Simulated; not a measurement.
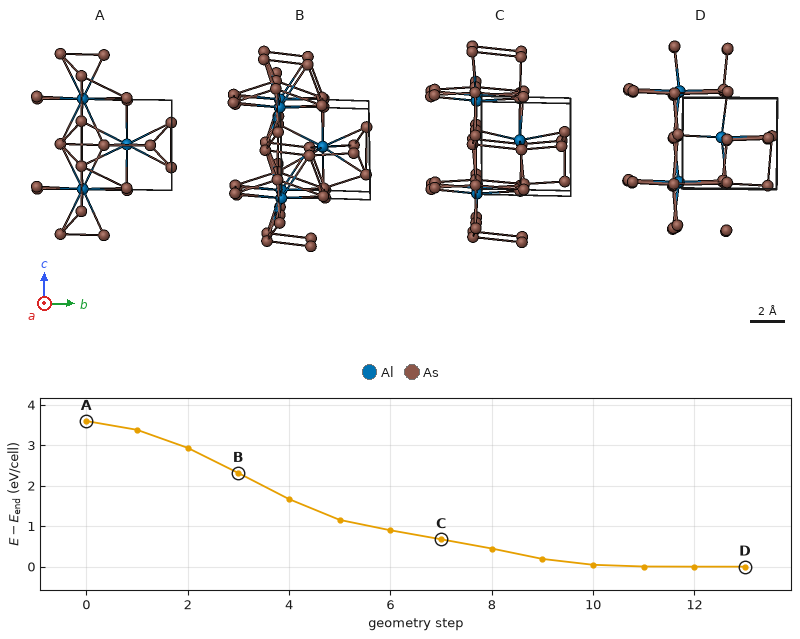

Frames of a relaxation of solid AlAs₃ (a generated structure, set up in P1) (coarse preliminary run), marked on the history of the run. A ball-and-stick model of the cell of the calculation, reduced to other axes, seen along the a axis. Lengths and directions refer to the drawn axes.

Computed with an electronic-structure code, DFT PBE, scalar-relativistic, plane waves, PAW.

The input:
```yaml
crystal:
  lattice:
    - [5.3892586147, -0.0409069389, -0.1149588122]
    - [-0.0409069389, 5.3668769618, -0.0324040523]
    - [-0.1149588122, -0.0324040523, 5.2443083374]
  atoms:
    - { symbol: Al, position: [0.4986419198, 0.499667435, 0.5028396651] }
    - { symbol: Al, position: [1.0007583845, -0.0083658815, 0.0061267763] }
    - { symbol: As, position: [0.5045088993, 0.2395010973, -0.0150668681] }
    - { symbol: As, position: [0.5106219269, 0.755468399, -0.0024699666] }
    - { symbol: As, position: [0.2486392591, 1.0067035216, 0.4972461005] }
    - { symbol: As, position: [0.7471798743, 1.0066132029, 0.5171070786] }
    - { symbol: As, position: [0.0067160083, 0.4973662657, 0.2421298121] }
    - { symbol: As, position: [-0.0170662722, 0.5030459599, 0.7520874021] }
basis:
  ecutwfc: 420
kpoints:
  mp_grid: { grid: [4, 4, 4] }
hamiltonian:
  xc: pbe
scf:
  occupations: { method: gaussian, width: 0.2 }
  lower_state_search: "off"
output:
  forces: true
  stress: true
  eigenvalues: true
relax:
  adjacent_minimum: "off"
  f_tol: 0.025
  max_steps: 60
  cell: { stress_tol: 0.25 }
```

Launched with:
```bash
dft run input.yaml --threads 1 --pin off --max-ram 2560MiB --backend cpu --events-out ev --progress --plain --runs-dir out
```

What happens along the run?

The run was cut off at its time limit before the program reported convergence, but its last step already meets the force threshold: the largest component is 0.0049 eV/Å against 0.025 eV/Å. The pressure is within 0.03 GPa of its target. The atom that moves furthest relative to the cell is As4 (1.34 Å roughly along [−1 3 1]). Largest moves by element: As 1.34 Å, Al 0.71 Å. The volume changes by +9.5 %, with a 5.246 → 5.426 Å (+3.4 %), b 5.367 → 5.638 Å (+5.0 %), c 5.391 → 5.428 Å (+0.7 %), α 90.9° → 90.0°, β 92.5° → 91.3°, γ 90.7° → 90.0°. Among the contacts that change: As4–As6 3.178 → 5.017 Å, As4–As6 (another image) 3.230 → 4.947 Å, As5–As7 3.235 → 4.787 Å, As5–As7 (another image) 3.259 → 4.667 Å. New near contacts form, among them: As4–As7 (3.25 → 2.47 Å), As6–As8 (3.15 → 2.47 Å). Among the angles between lasting bonds that change: Al1–As4–As3 61.3° → 94.1°, Al2–As6–As5 66.1° → 90.4°, As4–Al1–As8 67.4° → 90.4°. The space group (tolerance 0.01 Å) goes from P1 (No. 1) to Aem2 (No. 39). The energy falls by 3.600 eV per cell of the calculation in 13 geometry steps. The largest force component goes from 0.28 to 0.0049 eV/Å. The pressure goes from 0.58 to 0.03 GPa. Cost: 9.9 min on 1 thread of Arm Neoverse V1, with other jobs on the host, peak memory 0.51 GiB. From step 0 to 3: As4 moves most (0.48 Å), volume +1.7 %, energy −1.285 eV per cell of the calculation. From step 3 to 7: As4 moves most (0.71 Å), volume +5.3 %, energy −1.638 eV per cell of the calculation. From step 7 to 13: As8 moves most (0.53 Å), volume +2.2 %, energy −0.677 eV per cell of the calculation.
